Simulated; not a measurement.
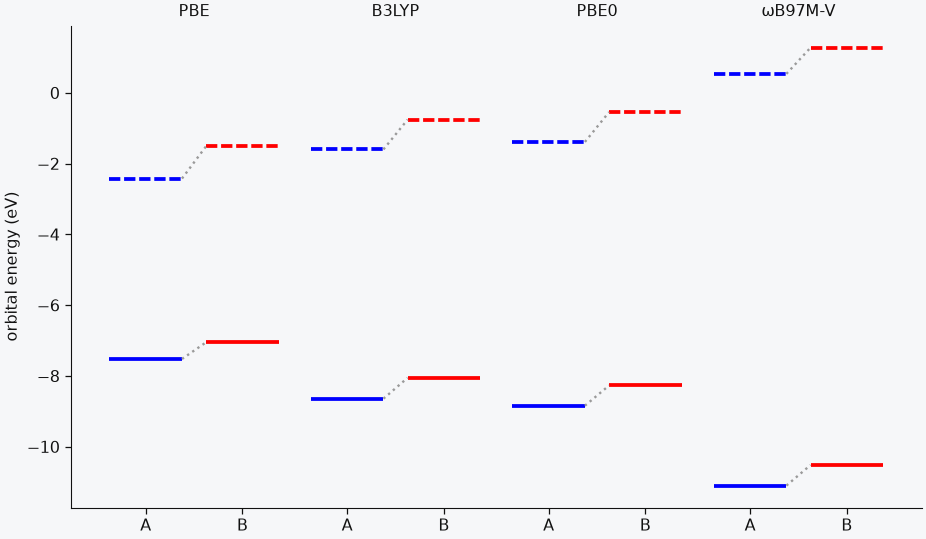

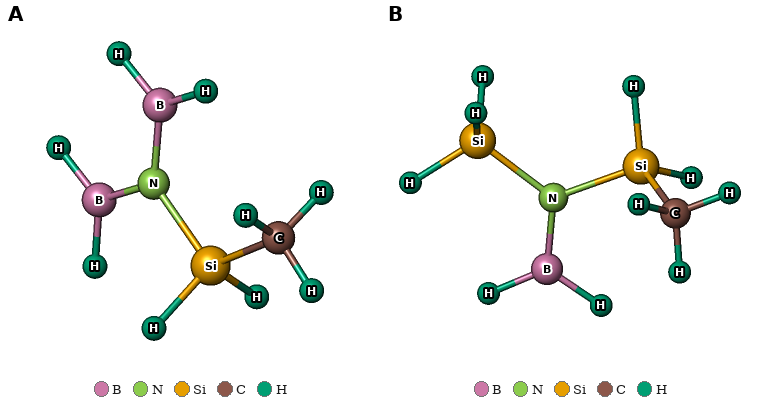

One change: A, CH₉B₂NSi (SMILES BN(B)[SiH2]C), becomes B, CH₁₀BNSi₂ (SMILES BN([SiH3])[SiH2]C). BH₂ on N is replaced by SiH₃. HOMO (solid) and LUMO (dashed) computed in def2-TZVPP at PBE0-D4/def2-TZVP geometries, both minima by their frequencies, gas phase. Empty levels above zero depend strongly on the basis.

> What does the change do to HOMO and LUMO?

PBE: the HOMO rises by 0.47 eV, the LUMO rises by 0.92 eV, and the separation goes from 5.10 to 5.54 eV. B3LYP: the HOMO rises by 0.59 eV, the LUMO rises by 0.84 eV, and the separation goes from 7.04 to 7.30 eV. PBE0: the HOMO rises by 0.57 eV, the LUMO rises by 0.84 eV, and the separation goes from 7.45 to 7.72 eV. ωB97M-V: the HOMO rises by 0.58 eV, the LUMO rises by 0.74 eV, and the separation goes from 11.63 to 11.79 eV.

> Do the functionals agree on the effect?

They agree on the direction for both levels; the HOMO shift lies between 0.47 and 0.59 eV and the LUMO shift between 0.74 and 0.92 eV, while the separations themselves differ by up to 6.5 eV between functionals.

Known limits of this run: one conformer of each flexible molecule.
